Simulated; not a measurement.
# A vacancy of N at several sites of random wurtzite alloy of AlN and GaN (72 atoms), part 3 of 3

At which site of random wurtzite alloy of AlN and GaN (72 atoms) does a vacancy of N cost least, and what about the site decides it?

Kohn-Sham DFT, PBE, PAW (set soft_2), plane waves.

The cell: 18 Ga, 36 N and 18 Al. The Brillouin zone is sampled at Γ only, in a cell whose shortest periodic width is 8 Å.

So far. Step 7 (Vacancy of N, site N20): The relaxation converged after 5 steps, 0.136 eV below its start, with a largest force component of 0.045 eV/Å.

### Step 7. Vacancy of N, site N20 (continued)

The surroundings of the place of the removed atom, after relaxation: 10 atoms, nearest first, with positions taken from that point. Atoms keep their numbers of the cell before the removal, where the removed atom was number 20.

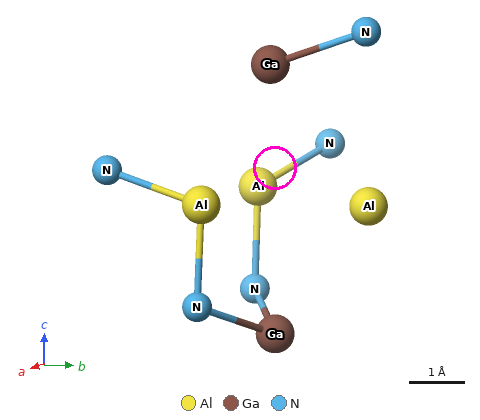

The atoms of the table, within 3.1 Å (arrows a, b, c point along x, y, z); some may hide others. A ring marks the centre wherever it is empty.

```csv
atom,x,y,z,distance (Å),bonds
Al11,1.57,-0.87,-0.55,1.88,3
Al59,-1.57,-0.88,-0.55,1.88,3
Ga21,0.01,-0.08,1.90,1.90,3
Al19,0.01,1.83,-0.64,1.93,3
N10,1.58,-0.95,-2.43,3.05,4
N58,-1.58,-0.95,-2.44,3.06,4
Ga17,0.00,0.01,-3.06,3.06,4
N22,0.01,1.78,2.58,3.13,4
N12,1.61,-2.69,0.03,3.13,4
N68,-3.13,-0.04,0.10,3.14,4
```

The column of bonds counts only the pairs N-Al within 2.33 Å, N-Ga within 2.38 Å; other neighbours, such as metal atoms beside each other in a compound, aren't counted, and periodic images can show an atom twice.

The largest move is 0.11 Å, by Ga21.

### Step 8. Vacancy of N, site N16

The site has 4 bonded neighbours (Al3Ga) at 1.91 Å on average. 

Input and log are left out; they have the form of those shown for this kind of step.

Run time: 2.3 min. Hardware: 4 threads of Arm Neoverse V1, shared host; peak memory 1.6 GiB; 9 min of CPU time.

The program notes that starting moments were not kept.

The relaxation converged after 7 steps, 0.159 eV below its start, with a largest force component of 0.015 eV/Å.

### Step 9. Vacancy of N, site N70

The site has 4 bonded neighbours (AlGa3) at 1.93 Å on average. 

Input and log are left out; they have the form of those shown for this kind of step.

Wall time 79 s (4 threads of Arm Neoverse V1, shared host); peak memory 1.6 GiB.

The relaxation converged after 5 steps, 0.232 eV below its start, with a largest force component of 0.020 eV/Å.

The surroundings of the place of the removed atom, after relaxation: 10 atoms, nearest first, with positions taken from that point. Atoms keep their numbers of the cell before the removal, where the removed atom was number 70.

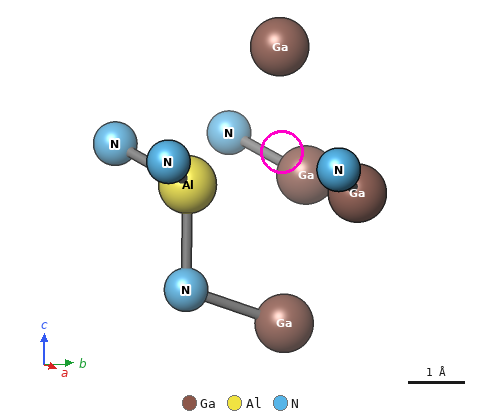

The atoms of the table, within 3.1 Å (arrows a, b, c point along x, y, z); some may hide others. A ring marks the centre wherever it is empty.

```csv
atom,x,y,z,distance (Å),bonds
Ga53,-1.46,0.94,-0.62,1.84,3
Ga5,1.45,0.96,-0.62,1.84,3
Al69,-0.01,-1.78,-0.53,1.86,3
Ga71,0.00,-0.04,1.91,1.91,3
N68,0.00,-1.81,-2.43,3.03,4
N62,1.54,-2.65,0.09,3.06,4
N38,-1.58,-2.63,0.07,3.07,4
N22,3.09,0.06,0.02,3.09,4
Ga67,0.00,0.04,-3.10,3.11,4
N46,-3.11,0.02,0.00,3.11,4
```

The column of bonds counts only the pairs N-Al within 2.33 Å, N-Ga within 2.38 Å; other neighbours, such as metal atoms beside each other in a compound, aren't counted, and periodic images can show an atom twice.

The largest move is 0.13 Å, by Ga5.

### Step 10. Vacancy of N, site N42

The site has 4 bonded neighbours (Al2Ga2) at 1.92 Å on average. 

Input and log are left out; they have the form of those shown for this kind of step.

Elapsed: 2.4 min, on 4 threads of Arm Neoverse V1, shared host; peak memory 1.6 GiB; 9.6 min of CPU time.

The relaxation converged after 9 steps, 0.218 eV below its start, with a largest force component of 0.050 eV/Å.

### Step 11. The sites compared

All these cells hold the same atoms, so their energies can be compared with no chemical potential.

```csv
site,neighbours,mean distance (Å),atoms within 6 Å,energy over the best site (eV),before relaxation (eV),gain on relaxing (eV),moment (μB)
N54,Ga4,1.94,89,0.00,0.00,0.26,1.0
N70,AlGa3,1.93,84,0.34,0.31,0.23,1.0
N42,Al2Ga2,1.92,86,1.07,1.03,0.22,1.0
N16,Al3Ga,1.91,84,1.61,1.51,0.16,0.0
N28,Al3Ga,1.92,85,1.62,1.51,0.15,1.0
N20,Al3Ga,1.92,86,1.76,1.64,0.14,1.0
```

Neighbours are those of the relaxed host within 2.33 Å (N-Al), 2.38 Å (N-Ga); other pairs aren't counted.

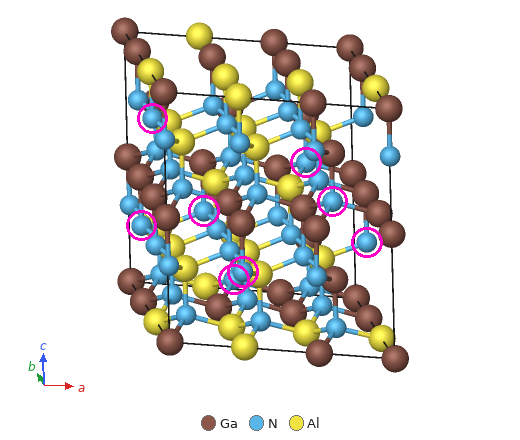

The relaxed cell with the tried sites ringed. Bonds to atoms that aren't drawn are left out. Some periodic images of atoms are drawn too.

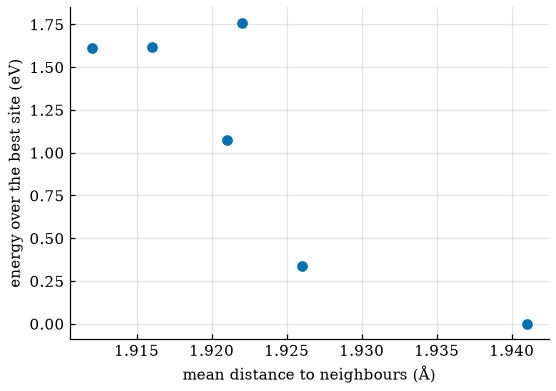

Site energy against the site's surroundings.

### Step 12. What came out

The cheapest site is N54 (4 neighbours, Ga4); the dearest, N20 (4 neighbours, Al3Ga), costs 1.8 eV more. The make-up of the first shell tracks the energy: each Ga neighbour changes it by about -0.58 eV, over 4 kinds of shell. Sites with the same first shell differ by up to 0.15 eV, from their geometry, farther neighbours or both. Relaxation gains 0.14 to 0.26 eV and leaves the best site the same.

**Limits.** Defects are neutral and interact with their images. The reference ran with fermi-dirac smearing of 0.025 eV, but 6 of the 6 defect cells with fermi-dirac smearing of 0.025 eV, spin polarised. In the spin-polarised runs the search for a state of lower energy was switched off. Only 6 of the 36 N sites were tried; unless symmetry makes the others alike to these, a cheaper one may exist. A local or semilocal functional tends to spread out the unpaired spin of such defects. Sites that ended on different moments differ in electronic state too. The host structure and its lattice constant were typed by rule, without a check against the phase diagram. The pressure of 4.9 GPa says that the cell would expand at this level of theory.

The DFT runs together took 12 min of wall time.

[Logs are printed without paths, hosts, clocks, repeated set-up lines and the standing remarks that a program may print on its own settings, such as how far it seeks lower states.]

[Hosts, paths, dates, database ids (printed as entryN), source tags and the programs' standing remarks are cut or masked in the printed files.]
